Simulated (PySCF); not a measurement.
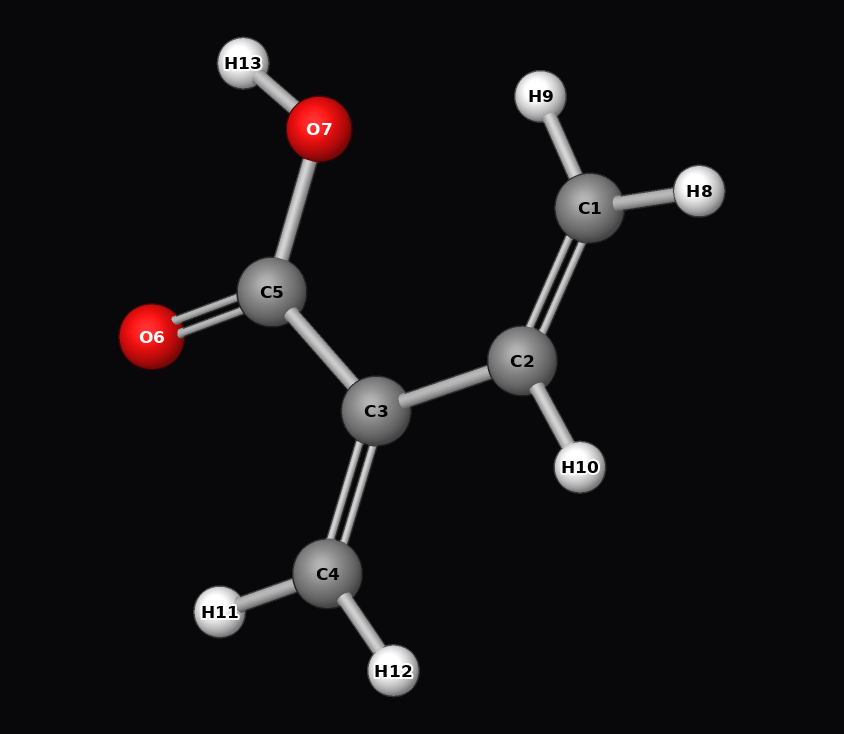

The questions are on isotropic NMR shieldings of the C atoms. Geometry: an end point of a reaction path computed with GFN2-xTB. Level of theory: GIAO PBE0/pcSseg-1 NMR shielding, non-relativistic, gas phase (PySCF 2.14.0).

Give the isotropic NMR shieldings of the C atoms atom by atom.

```json
{"atom": "C1", "σ (ppm)": "58.5"}
{"atom": "C2", "σ (ppm)": "47.0"}
{"atom": "C3", "σ (ppm)": "45.0"}
{"atom": "C4", "σ (ppm)": "41.6"}
{"atom": "C5", "σ (ppm)": "15.6"}
```

The PBE0/pcSseg-1 NMR shielding run behind this (13 atoms in its input) took 12 s of wall time on one thread of Arm Neoverse V1, with a peak memory of 0.75 GiB. The host was shared with other jobs.
